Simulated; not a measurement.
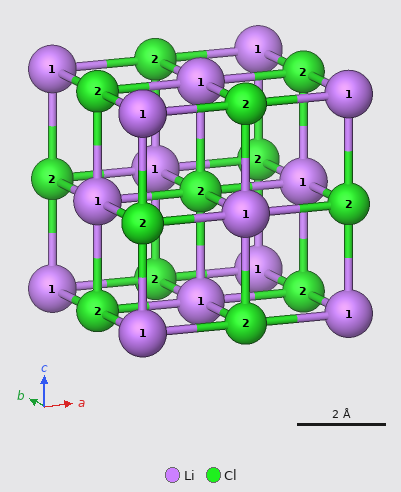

**Figure 1.** The input geometry (ball-and-stick view of the cell 4 times as large as that of the calculation, set on its symmetry axes, seen slightly off an axis; atoms are numbered from 1 in the order of the input). Near neighbours in the crystal (not all of them lie inside the picture): Li has 6 Cl at 2.56 Å; Cl has 6 Li at 2.56 Å.

## GW calculation, with input and output: LiCl

LiCl (Fm-3m, 2 atoms in the cell), computed with DFT, PBE, plane waves, PAW, no spin polarisation.

The structure was built on a prototype by a generator. The geometry comes from this level: r2SCAN. It belongs to a series of runs on one base structure; here: G0W0 settings. Figures and captions count atoms from 1; the log counts them from 0 in places.

## Input
```yaml
crystal:
  lattice:
    - [0.0, 2.5560369945, 2.5560369945]
    - [2.5560369945, 0.0, 2.5560369945]
    - [2.5560369945, 2.5560369945, 0.0]
  atoms:
    - { symbol: Li, position: [0.0, 0.0, 0.0] }
    - { symbol: Cl, position: [0.5, 0.5, 0.5] }
kpoints:
  mp_grid: { grid: [4, 4, 4] }
hamiltonian:
  xc: pbe
scf:
  occupations: { method: fixed }
gw:
  n_empty_bands: 60
  ecut_chi: 80
  qp_bands: [v1, c1]
  qp_kpoints: band_edges
  screening: { model: contour_deformation }
  q_mesh: [1, 1, 1]
```

Run on 4 threads of an x86-64 CPU, shared host.

Command:
```bash
dft run input.yaml --threads 4 --pin off --max-ram 3686MiB --backend cpu --events-out ev --progress --plain --runs-dir out
```

## Log
```
Engine: dft, x86_64-unknown-linux-gnu
Pseudopotentials: kind: paw
Pseudopotential: Li, paw, valence charge 3, recommended cutoff 420 eV (normal), Li.paw
Pseudopotential: Cl, paw, valence charge 7, recommended cutoff 420 eV (normal), Cl.paw
Functional definition: PBE
  parameter kappa = 0.804
  parameter beta = 0.06672455060314922
  exchange = pbe_x(kappa = kappa, mu = beta*pi^2/3)
  correlation = pbe_c(beta = beta)
Crystal: 2 atoms, lattice volume = 33.399 Å³
Basis set: ecut = 420 eV, 645 PW (Γ)
Bands: 9, of which v1, the nominal top of the filled ones, is band 5 counted from 1 (4 counted from 0)
Symmetry: 48 space group operations
Space group: Fm-3m (ITA 225), of the structure as read, at distance tolerance 3.2e-5 Å
k-points: 8 of 64
Non-local potential: Li, projectors of the file, l = 0: 3, l = 1: 2, l = 2: 1
Non-local potential: Cl, projectors of the file, l = 0: 2, l = 1: 2, l = 2: 2
PAW form: soft (Blöchl's): semilocal exchange-correlation on the pseudo side does not see the compensation charge
PAW one-centre angular grid: Li, 110 points (default); XC on 64 Gauss nodes
PAW one-centre angular grid: Cl, 110 points (default); XC on 64 Gauss nodes
Initial density: superposition of atomic densities (neutral atoms: chi_scale 0, normalization atom), corrected by the library's trained network
Initial wavefunctions: pseudopotential atomic-orbital guess
Functional: x = pbe(κ = 0.804, μ = 0.2195149727645171), c = pbe(β = 0.06672455060314922)
SCF iter   1: F=—  HF=-1287.825508 eV  |F-HF|=—  |Δ(HF+E_count)|=         —  Δρ=2.78e-4  dr2=3.00e-5  ethr=1.77e-3  ⟨swp⟩=4.8  Hψ=429  notcnv=0  defer=11
preconditioner: auto → none  [insulator: Δε(μ)=6.392 eV  Ē_g=14.161 eV  n_scr=8 (ndim 8)  ℏωp=18.2 eV  f_vac=0.000  ε∞_Penn≈2.6]
SCF iter   2: F=—  HF=-1287.825428 eV  |F-HF|=—  |Δ(HF+E_count)|=   7.95e-5  Δρ=9.19e-5  dr2=2.71e-6  ethr=3.00e-7  ⟨swp⟩=2.6  Hψ=201  notcnv=0  defer=12
SCF iter   3: F=—  HF=-1287.825414 eV  |F-HF|=—  |Δ(HF+E_count)|=   1.48e-5  Δρ=4.17e-5  dr2=4.64e-7  ethr=2.71e-8  ⟨swp⟩=2.1  Hψ=100  notcnv=0  defer=13
iter 4 did not close the SCF: its close was put off for the readings that it lacked (scf_convergence_deferred on its scf_iter line)
SCF iter   4: F=-1287.825411 eV  HF=-1287.825411 eV  |F-HF|=6.37e-9  |Δ(HF+E_count)|=   2.39e-6  Δρ=3.66e-6  dr2=2.50e-9  ethr=4.64e-9  ⟨swp⟩=2.0  Hψ=102  notcnv=0  defer=13
iter 5 did not close the SCF: its close was put off for the readings that it lacked (scf_convergence_deferred on its scf_iter line)
SCF iter   5: F=-1287.825411 eV  HF=-1287.825411 eV  |F-HF|=8.66e-11  |Δ(HF+E_count)|=   7.20e-9  Δρ=4.04e-7  dr2=4.68e-11  ethr=2.50e-11  ⟨swp⟩=2.5  Hψ=113  notcnv=0  defer=13
SCF iter   6: F=-1287.825411 eV  HF=-1287.825411 eV  |F-HF|=0.00e0  |Δ(HF+E_count)|=  1.05e-10  Δρ=4.94e-8  dr2=3.50e-13  ethr=1.00e-12  ⟨swp⟩=4.0  Hψ=375  notcnv=0
SCF 1 converged in 6 iterations: F = -1287.825411 eV  dr2 = 3.50e-13
  greatest PAW one-centre occupation: 1.000 electrons in one spin orbital (limit 2), on the Li atom at site 0 (counted from 0), in its partial waves of l = 0
```

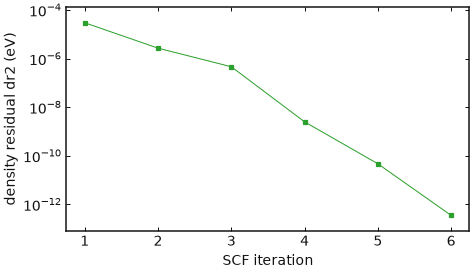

**Figure 2.** Convergence of the self-consistent field: density residual dr2 against the SCF iteration. The residual falls at every step.

```
NSCF: frozen V_eff on 8 k-points
G₀W₀ screening: q 1/1
G₀W₀ self-energy: k 1/6
G₀W₀ self-energy: k 2/6
G₀W₀ self-energy: k 3/6
G₀W₀ self-energy: k 4/6
G₀W₀ self-energy: k 5/6
G₀W₀ self-energy: k 6/6
NSCF: frozen V_eff on 1 k-points
SCF converged after 6 iterations
Free energy (F): -1287.825411 eV
Harris-Foulkes:  -1287.825411 eV  (|F-HF|=0.00e0)
Internal energy: -1287.825411 eV  (E = F + TS)
E sigma→0 (E₀):  -1287.825411 eV
Fermi energy:    1.800192 eV
--- Per-component energies (eV) ---
  E_band       = -102.437329
  E_kinetic    = 183.945950
  E_local      = -322.888509  (includes V_loc(G=0)·N_el)
  E_nonlocal   = -4.722522
  E_hartree    = 94.002702
  E_xc         = -118.738040
  E_vxc        = -137.020083  (∫ρ·V_xc dr)
  E_paw        = -680.441142  (= ΣΔE_a)
  E_vpaw       = -9.757661  (= ΣTr[D̂ρ^β])
  E_aug_tail   = 0.000088  (compensation charges beyond the density's cutoff)
  E_ewald      = -438.983939
  E_smearing   = -0.000000  (= −TS)
  E_closure    = 0.000000  (closes the sum)
  Σ components = -1287.825411   (vs F -1287.825411, Δ=0.00e0)
--- Band table (eV; the first three rows and the last of 8) ---
  k-point 0: bands = ["-41.6974", "-11.6327", "1.8002", "1.8002", "1.8002", "8.1850", "13.5946", "13.5946", "13.5946"]
  k-point 1: bands = ["-41.6960", "-11.3585", "0.1964", "1.6630", "1.6630", "9.0488", "12.4187", "12.4187", "12.7692"]
  k-point 2: bands = ["-41.6945", "-11.0494", "-1.0572", "1.5399", "1.5399", "8.5510", "11.2341", "11.2341", "14.8760"]
  k-point 7: bands = ["-41.6937", "-10.8067", "-0.3552", "-0.3552", "0.7222", "11.3163", "11.9236", "12.2156", "12.2156"]
--- G₀W₀: contour deformation, 5 samples at zero and on the imaginary axis and 2 off it, 1 q-point, 60 empty bands' worth ---
  eigenvalues of the whole cell's RPA ε∞ on this k-mesh (on a slab, of 1 + 4πα/V) = 2.8620, 2.8620, 2.8620; static W/v taken at q = 0 is 0.349407
  bands read: the sum over 65 bands ends inside a degenerate multiplet in 1 slot, whose members it reads at an even weight; the widest, k=7: bands 65 to 66 (counted from 1) at 1/2 each
  gw.qp_kpoints: band_edges: 6 of 8 stored k-points solved, in 1 pass; an edge of the gap read off the rows below is read off those points alone
    valence top: of the k-points left out ik 3 came nearest to being solved in a further pass, in band 5 (counted from 1, as in the quasiparticle table): it holds the edge there only if its correction is more favourable than any solved in that band by at least 0.494 eV; those differ by 0.105 eV
    conduction bottom: of the k-points left out ik 3 came nearest to being solved in a further pass, in band 6 (counted from 1, as in the quasiparticle table): it holds the edge there only if its correction is more favourable than any solved in that band by at least 2.136 eV; those differ by 0.138 eV
    ik  band        ε_KS         Σx   Σc(E_QP)       V_xc       Z   E_QP_lin       E_QP  E_QP is
     0     5      1.8002   -24.0815     5.0016   -17.1412  0.7586    -0.1974    -0.1385  root
     0     6      8.1850    -4.8470    -5.0730   -10.7232  0.7877     8.9968     8.9881  root
     1     5      1.6630   -23.8890     4.9799   -16.9994  0.7594    -0.3036    -0.2467  root
     1     6      9.0488    -3.9980    -5.2167   -10.0851  0.7875     9.9296     9.9192  root
     2     5      1.5399   -23.7699     4.9700   -16.8965  0.7601    -0.4200    -0.3636  root
     2     6      8.5510    -2.9744    -5.2332    -9.0252  0.7893     9.3778     9.3687  root
     4     5      1.0746   -22.7916     4.7492   -16.2039  0.7630    -0.8157    -0.7639  root
     4     6      9.9439    -3.3983    -5.2258    -9.4075  0.7879    10.7357    10.7273  root
     5     5      1.5147   -23.6292     4.9336   -16.8271  0.7604    -0.4079    -0.3538  root
     5     6      9.9813    -3.3783    -5.2575    -9.4825  0.7876    10.8379    10.8280  root
     6     5      0.6804   -22.2046     4.6470   -15.7241  0.7650    -1.2042    -1.1531  root
     6     6      9.6446    -3.9288    -5.1992    -9.8608  0.7881    10.3847    10.3774  root
```

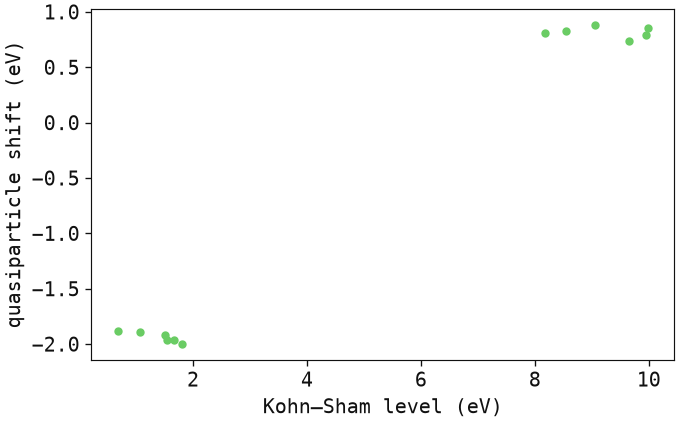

**Figure 3.** Quasiparticle corrections (linearised) against the Kohn–Sham levels, for the bands and k-points computed. On this mesh the gap goes from 6.38 to 9.13 eV.

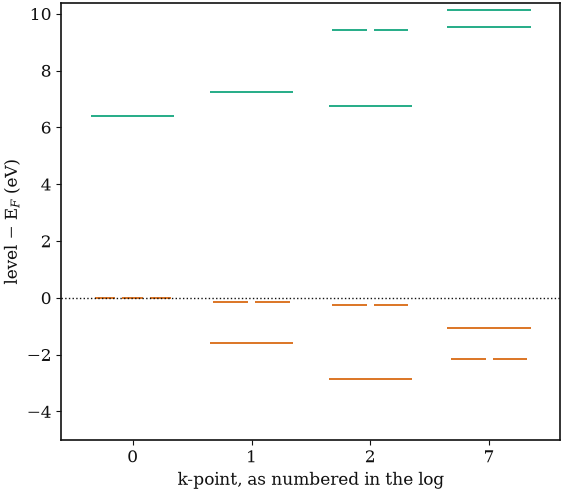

**Figure 4.** Kohn–Sham levels near the Fermi level (dotted) at the few k-points that the log prints; levels within 0.02 eV of each other stand side by side. Among these points the highest filled and lowest empty levels are 6.38 eV apart, which is the gap on the mesh.

## Summary

```csv
quantity,value
outcome,converged
space group (tolerance 0.01 Å),Fm-3m (225)
electrons treated,10
free energy,−1287.8254 eV
Fermi energy,1.800 eV
gap on the k-point mesh,6.38 eV
quasiparticle gap on the mesh,9.13 eV
wall time,2.6 s (CPU time 3.4 s)
peak memory,0.3 GiB
```

Settings chosen away from the usual ones: G0W0 settings. The GW levels are not extrapolated in basis or mesh.
